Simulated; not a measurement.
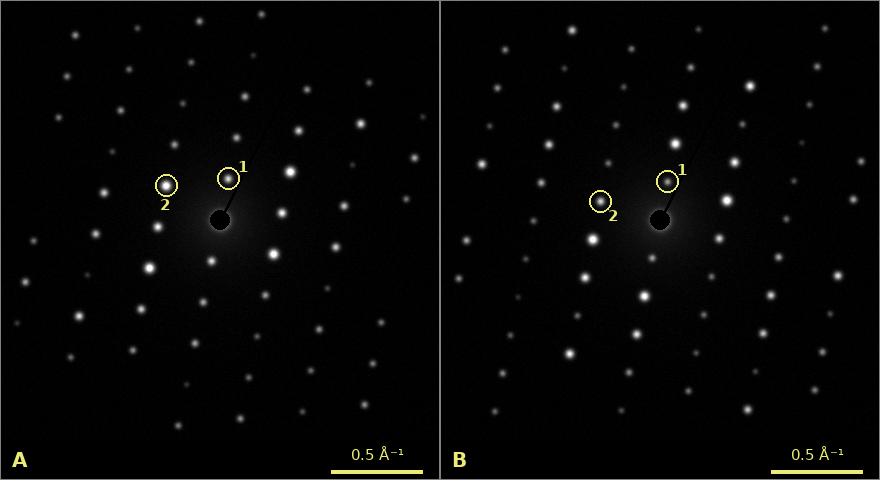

Kinematic electron diffraction patterns (200 kV, B = 0.5 Å², same scale) along [101] of the run's own cell, for the start and the end of one relaxation of Ag2Sb2Cl with DFT, PAW plane waves, pbe. k mesh 7×7×7. The start is a generated model structure, and the relaxation ends in the nearest stationary point of its symmetry, not necessarily the ground state. Spot 1 is 0 -1 0 and spot 2 is 1 -1 -1 in both.

Start structure:

```yaml
crystal:
  lattice:
    - [0.00000, 4.69135, 0.00000]
    - [4.69135, 0.00000, 0.00000]
    - [2.34568, 2.34568, -5.53850]
  atoms:
    - { symbol: Cl, position: [0.00000, 0.00000, 0.00000] }
    - { symbol: Ag, position: [0.75000, 0.25000, 0.50000] }
    - { symbol: Ag, position: [0.25000, 0.75000, 0.50000] }
    - { symbol: Sb, position: [0.38420, 0.38420, 0.23160] }
    - { symbol: Sb, position: [0.61580, 0.61580, 0.76840] }
```

Which pattern belongs to the start structure, and which to the relaxed one?

A is the start: its cell gives d(1) = 4.320 Å, d(2) = 2.846 Å and an angle of 69.0°. B is the relaxed structure, with d(1) = 4.661 Å (+7.9 %), d(2) = 2.915 Å (+2.4 %) and 84.1°.

Name reflections whose intensity changes strongly on relaxation.

2 0 -2 goes from 18 to 1 % of the strongest spot; 2 -2 -2 goes from 0.66 to 11 % of the strongest spot; 3 -3 -3 goes from 3.2 to 30 % of the strongest spot.

What did the relaxation do to the structure and the energy?

The volume changed by +9.1 % to 26.60 Å³ an atom; with the mean shift removed, the atoms moved by up to 0.48 Å relative to the cell; the space group stayed I4/mmm (No. 139); the free energy fell by 87 meV an atom. Relaxed cell: a = 5.486 Å, b = 5.486 Å, c = 5.880 Å, α = 62.20°, β = 62.20°, γ = 90.00°.

Time and hardware: the run behind this (5 atoms in its input) took 3.1 min (wall time) on 2 threads of Arm Neoverse V1, with a peak memory of 0.54 GiB. Command: `dft run input.yaml --threads 2 --pin off --max-ram 2560MiB --backend cpu --events-out ev --progress --plain --runs-dir out`. The host was shared, and the program was a development build.
